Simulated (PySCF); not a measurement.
## Two runs on C$_{6}$H$_{5}$Cl

System: C$_{6}$H$_{5}$Cl.
Method of run 1: GIAO KT2/pcSseg-1 NMR shielding, non-relativistic, gas phase (PySCF 2.14.0).

The geometry comes from this level: GFN2-xTB. Text and figures count atoms from 1; the logs count them from 0 in places.

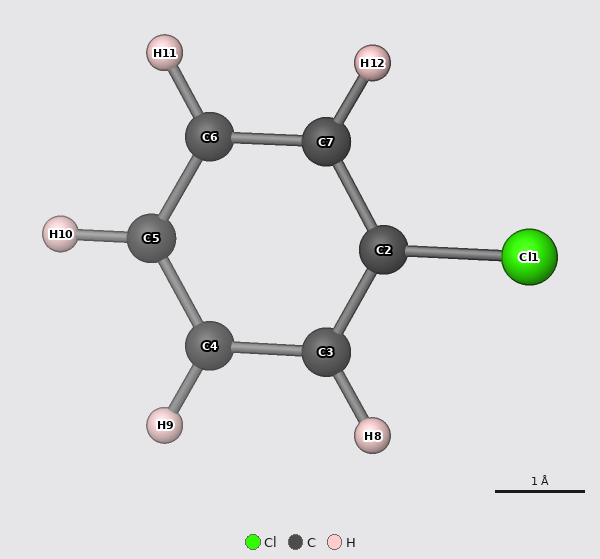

Fig. 1: The input geometry (ball-and-stick view, seen at a tilt; atoms are numbered from 1 in the order of the input). Bond lengths as drawn: C–C 1.38 to 1.39 Å, C–Cl 1.73 Å and C–H 1.08 Å.

**The input, run 1**
```
{"job": {"kind": "nmr", "xc": "KT2", "basis": "pcSseg-1", "pop": false}, "charge": 0, "multiplicity": 1}
Cl     3.047392    -0.144391     0.008322
C      1.318739    -0.062639    -0.001815
C      0.580737    -1.234931    -0.018758
C     -0.801448    -1.162210    -0.025913
C     -1.437452     0.067791    -0.015445
C     -0.688275     1.232259     0.000906
C      0.694615     1.174146     0.007287
H      1.083443    -2.189349    -0.026230
H     -1.381893    -2.072471    -0.039948
H     -2.515745     0.118810    -0.020262
H     -1.180295     2.193284     0.008685
H      1.284976     2.076957     0.019062
```

The first line tells a small driver script what to run in PySCF; the rest is the geometry in Å.

Command:
```bash
OMP_NUM_THREADS=1 python <driver script> task.json out
```

Hardware: 1 CPU thread, shared host.

**Output (run 1)**
```
coarse grid: 11240 points
cycle   1  E = -699.3343186588  dE =  1.013e+00  |g| = 4.463e-01  |ddm| = 3.655e+00
cycle   2  E = -699.2805898511  dE =  5.373e-02  |g| = 6.275e-01  |ddm| = 1.126e+00
cycle   3  E = -699.3792298523  dE = -9.864e-02  |g| = 1.641e-01  |ddm| = 7.814e-01
cycle   4  E = -699.3869403474  dE = -7.710e-03  |g| = 4.521e-02  |ddm| = 2.380e-01
cycle   5  E = -699.3874660373  dE = -5.257e-04  |g| = 1.442e-02  |ddm| = 7.193e-02
cycle   6  E = -699.3875183300  dE = -5.229e-05  |g| = 2.562e-03  |ddm| = 2.003e-02
cycle   7  E = -699.3875199453  dE = -1.615e-06  |g| = 6.919e-04  |ddm| = 3.320e-03
final grid: 105856 points
cycle   8  E = -699.3954237449  dE = -1.770e-04  |g| = 2.061e-02  |ddm| = 1.286e-01
cycle   9  E = -699.3952857836  dE =  1.380e-04  |g| = 2.904e-02  |ddm| = 5.413e-02
cycle  10  E = -699.3954955440  dE = -2.098e-04  |g| = 4.789e-03  |ddm| = 4.288e-02
cycle  11  E = -699.3954995518  dE = -4.008e-06  |g| = 2.635e-03  |ddm| = 8.089e-03
cycle  12  E = -699.3955016864  dE = -2.135e-06  |g| = 2.409e-04  |ddm| = 3.189e-03
cycle  13  E = -699.3955017001  dE = -1.375e-08  |g| = 9.799e-05  |ddm| = 3.471e-04
cycle  14  E = -699.3955017025  dE = -2.383e-09  |g| = 1.530e-05  |ddm| = 1.011e-04
cycle  15  E = -699.3955017025  dE = -4.707e-11  |g| = 4.916e-06  |ddm| = 2.577e-05
converged SCF energy = -699.3955017025

GIAO shielding tensors (ppm)
atom      isotropic    diamagn.    paramagn.     s11        s22        s33       span
  0 Cl     695.998    1148.226    -452.228    539.106    556.882    992.005    452.899
  1 C       48.541     256.281    -207.740    -39.218     64.463    120.378    159.596
  2 C       60.859     249.412    -188.553    -29.313     57.762    154.128    183.441
  3 C       61.022     253.813    -192.790    -38.605     51.585    170.086    208.691
  4 C       64.964     253.198    -188.234    -35.107     52.685    177.313    212.420
  5 C       61.015     253.812    -192.797    -38.617     51.584    170.079    208.695
  6 C       60.854     249.417    -188.563    -29.323     57.762    154.123    183.446
  7 H       24.327      30.529      -6.202     20.243     24.007     28.730      8.488
  8 H       24.362      30.316      -5.954     21.032     25.250     26.804      5.772
  9 H       24.510      30.638      -6.128     21.474     25.457     26.599      5.125
 10 H       24.362      30.317      -5.955     21.032     25.249     26.804      5.772
 11 H       24.326      30.529      -6.203     20.242     24.007     28.729      8.487
```

For run 2 the input was changed thus:
```diff
-Cl     3.047392    -0.144391     0.008322
-C      1.318739    -0.062639    -0.001815
-C      0.580737    -1.234931    -0.018758
-C     -0.801448    -1.162210    -0.025913
-C     -1.437452     0.067791    -0.015445
-C     -0.688275     1.232259     0.000906
-C      0.694615     1.174146     0.007287
-H      1.083443    -2.189349    -0.026230
-H     -1.381893    -2.072471    -0.039948
-H     -2.515745     0.118810    -0.020262
-H     -1.180295     2.193284     0.008685
-H      1.284976     2.076957     0.019062
+Cl     2.812824    -2.845706    -3.799690
+C      2.880686    -1.125637    -3.933738
+C      1.957310    -0.430832    -4.703075
+C      2.045972     0.944268    -4.820889
+C      3.113902     1.543918    -4.117204
+C      4.012345     0.936178    -3.354580
+C      3.880470    -0.468241    -3.238537
+H      1.195357    -1.009393    -5.325198
+H      1.454459     1.599031    -5.484877
+H      3.239631     2.645041    -4.321564
+H      4.561409     1.601413    -2.627658
+H      4.619603    -1.194601    -2.732559
```

Predict how the results change.

With the same method and basis, run 2 lies 16.2 kcal/mol higher. The LUMO goes from −1.42 to −1.69 eV. Of all shieldings, the largest change is that of Cl1, by −13.4 ppm. The number of SCF iterations is the same.

**Output (run 2)**
```
coarse grid: 11240 points
cycle   1  E = -699.3108289549  dE =  9.601e-01  |g| = 4.402e-01  |ddm| = 3.546e+00
cycle   2  E = -699.2457574229  dE =  6.507e-02  |g| = 6.487e-01  |ddm| = 1.159e+00
cycle   3  E = -699.3547160162  dE = -1.090e-01  |g| = 1.594e-01  |ddm| = 8.334e-01
cycle   4  E = -699.3620457557  dE = -7.330e-03  |g| = 4.405e-02  |ddm| = 2.309e-01
cycle   5  E = -699.3625269433  dE = -4.812e-04  |g| = 1.623e-02  |ddm| = 7.537e-02
cycle   6  E = -699.3625935634  dE = -6.662e-05  |g| = 2.815e-03  |ddm| = 2.182e-02
cycle   7  E = -699.3625953876  dE = -1.824e-06  |g| = 1.021e-03  |ddm| = 3.615e-03
final grid: 105856 points
cycle   8  E = -699.3696362726  dE = -1.637e-04  |g| = 2.238e-02  |ddm| = 1.148e-01
cycle   9  E = -699.3694463084  dE =  1.900e-04  |g| = 3.320e-02  |ddm| = 6.307e-02
cycle  10  E = -699.3697288175  dE = -2.825e-04  |g| = 4.784e-03  |ddm| = 4.958e-02
cycle  11  E = -699.3697327437  dE = -3.926e-06  |g| = 2.687e-03  |ddm| = 8.264e-03
cycle  12  E = -699.3697349365  dE = -2.193e-06  |g| = 2.871e-04  |ddm| = 3.185e-03
cycle  13  E = -699.3697349567  dE = -2.023e-08  |g| = 1.089e-04  |ddm| = 3.629e-04
cycle  14  E = -699.3697349597  dE = -2.991e-09  |g| = 1.260e-05  |ddm| = 1.047e-04
cycle  15  E = -699.3697349597  dE = -3.456e-11  |g| = 4.513e-06  |ddm| = 2.597e-05
converged SCF energy = -699.3697349597

GIAO shielding tensors (ppm)
atom      isotropic    diamagn.    paramagn.     s11        s22        s33       span
  0 Cl     682.568    1149.490    -466.921    490.906    550.278   1006.521    515.615
  1 C       47.891     256.049    -208.158    -43.761     70.897    116.537    160.298
  2 C       57.591     247.862    -190.270    -26.067     48.713    150.129    176.196
  3 C       57.742     248.745    -191.003    -44.978     55.926    162.279    207.258
  4 C       59.100     252.547    -193.447    -41.771     50.784    168.289    210.060
  5 C       66.754     266.092    -199.338    -26.120     60.440    165.942    192.063
  6 C       53.255     247.700    -194.445    -30.538     48.072    142.231    172.769
  7 H       23.521      28.507      -4.987     19.012     24.375     27.175      8.163
  8 H       23.713      27.534      -3.821     20.714     24.434     25.991      5.277
  9 H       24.166      27.154      -2.988     20.092     25.859     26.547      6.455
 10 H       23.577      29.575      -5.998     19.706     25.273     25.752      6.046
 11 H       23.226      28.531      -5.304     18.576     23.148     27.955      9.379
```

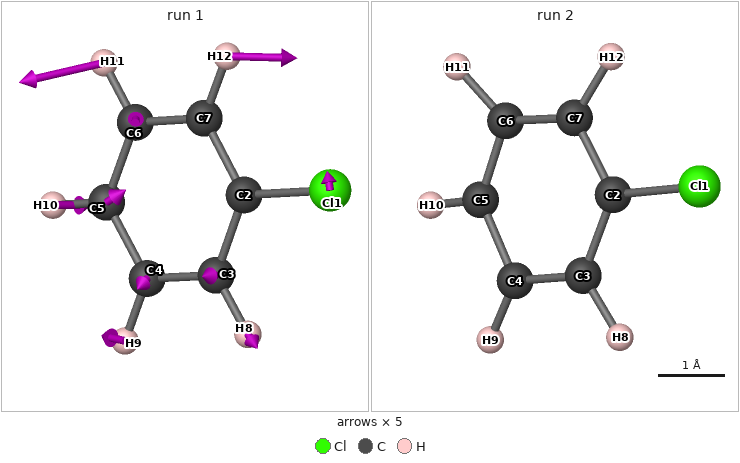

Fig. 2: The two input geometries at one scale (ball-and-stick view, seen at a tilt). The pink arrows on the first give the shifts of the atoms after the best rigid fit, magnified 5 times. The atom that moves furthest after the best rigid fit is H11 (0.28 Å). Largest moves by element: H 0.28 Å, C 0.08 Å, Cl 0.06 Å. Among the contacts that change: C7–H12 1.079 → 1.153 Å, C3–H8 1.079 → 1.141 Å, C5–C6 1.385 → 1.326 Å, C5–H10 1.080 → 1.127 Å.

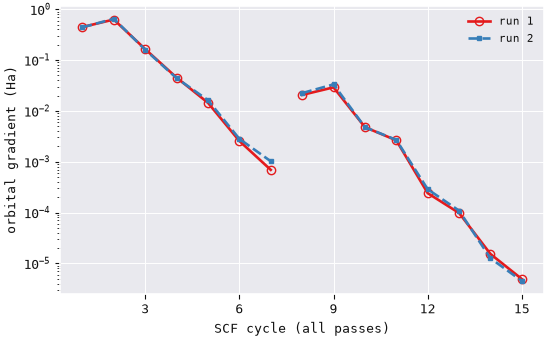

Fig. 3: Convergence of the two runs: orbital gradient against the SCF cycle. A break in a curve parts two SCF passes (coarse and final grid). Run 1 takes 15 cycles in all, and run 2 takes 15.

**The two runs side by side**

```tsv
quantity	run 1	run 2
outcome	converged	converged
total energy (hartree)	−699.395502	−699.369735
HOMO (eV)	−6.19	−6.19
LUMO (eV)	−1.42	−1.69
dipole moment (D)	1.65	1.63
shielding of Cl1 (ppm)	696.0	682.6
shielding of C3 (ppm)	60.9	57.6
shielding of C4 (ppm)	61.0	57.7
shielding of C5 (ppm)	65.0	59.1
shielding of C6 (ppm)	61.0	66.8
shielding of C7 (ppm)	60.9	53.3
shielding of H12 (ppm)	24.3	23.2
SCF iterations	15	15
basis functions	151	151
wall time (shared host)	23 s	22 s
```

Hardware for the timed runs behind this: one thread of Arm Neoverse V1. The machines were shared with other jobs.
